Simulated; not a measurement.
**F$_{2}$OSi···CH$_{4}$: density, localisation and related maps**

```yaml
atoms:
  - { symbol: Si, position_ang: [-1.1929, 0.0845, 0.9180] }
  - { symbol: C, position_ang: [0.9323, -0.0703, -0.8150] }
  - { symbol: O, position_ang: [-2.4004, 0.0322, 0.0236] }
  - { symbol: H, position_ang: [-0.1587, -0.0835, -0.9871] }
  - { symbol: F, position_ang: [-0.4748, 1.3672, 1.4652] }
  - { symbol: F, position_ang: [-0.5816, -1.1018, 1.7438] }
  - { symbol: H, position_ang: [1.2342, -0.2942, 0.2097] }
  - { symbol: H, position_ang: [1.3045, 0.9125, -1.0954] }
  - { symbol: H, position_ang: [1.3374, -0.8466, -1.4629] }
```

The product side of a reaction path; geometry: PBE0-D4/def2-TZVP.

Computed with RKS PBE0-D4/def2-TZVPP.

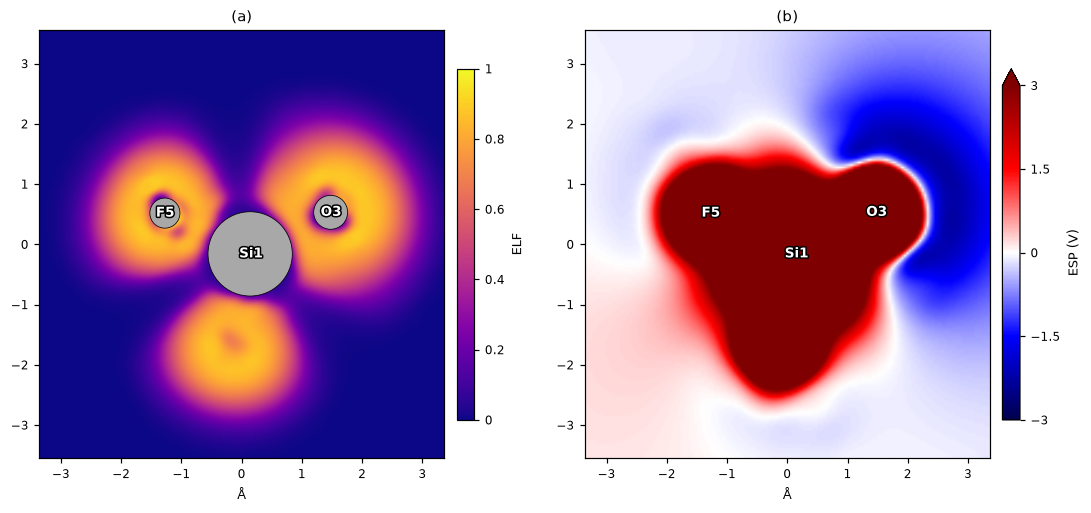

Figure 1. (a) electron localisation function; (b) molecular electrostatic potential on the plane of atoms O3, Si1 and F5. Grey discs cover the atomic cores in the ELF map.

### Interpret the plot.

The plane passes through Si, O and F nuclei. Si–O (1.50 Å): the ELF peaks at about 0.80 between the atoms, as expected for a polar covalent bond. Si–F (1.57 Å): the ELF peaks at about 0.85 in the valence shell of F, 0.6 Å from its nucleus, and is about 0.50 at the midpoint. The ELF also peaks beside F6, O3 and F5, away from the bonds: lone-pair regions. Outside the dense part of the complex the potential is most negative (−2.3 V) near O3.

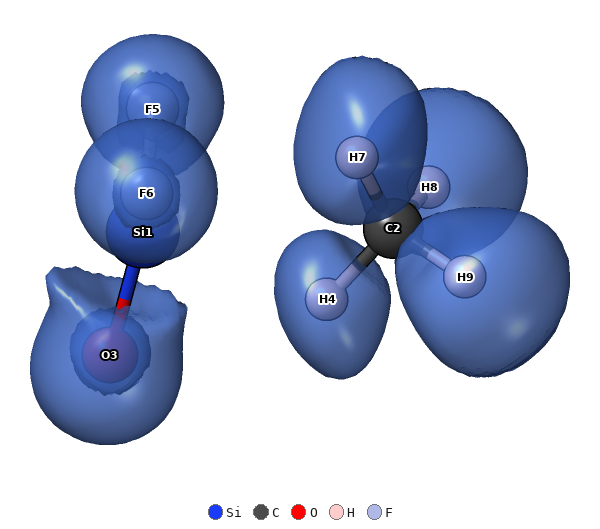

Figure 2. Isosurface of the electron localisation function at 0.75 (blue), seen at a tilt. Core shells and regions of very low density are left out.

### What do the ELF domains correspond to?

The surface consists of four regions around hydrogen nuclei, two regions wrapped around F (its lone pairs, merged into a ring or cap) and one region wrapped around O (its lone pairs, merged into a ring or cap).


Si1···H4 (2.17 Å): the ELF climbs to about 1 towards the hydrogen, whose own shell it is.

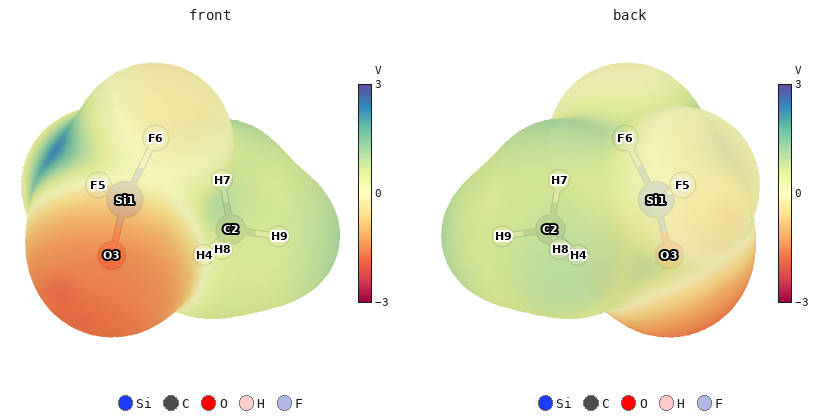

Figure 3. The molecular electrostatic potential painted on the density surface at 0.001 e/bohr³, seen from the front and from behind; red is negative and blue positive.

### Which sites attract a positive test charge, and which a negative one?

A positive charge is drawn to the negative regions and a negative charge to the positive ones. The most negative region (about −1.8 V, or −42 kcal/mol for a unit charge) lies over O3, the most positive (about +2.2 V, or +51 kcal/mol for a unit charge) over Si1. O3 is a likely acceptor of a hydrogen bond.

The PBE0-D4/def2-TZVPP run behind this (9 atoms in its input) took 3.9 s (wall time) on 4 threads of Intel Xeon at 2.5 GHz. Launch command: `dft run in.yaml --threads 4 --pin off --events-out ev --progress --plain --max-ram 9574MiB`. The host was shared with other jobs. The program was a development build.
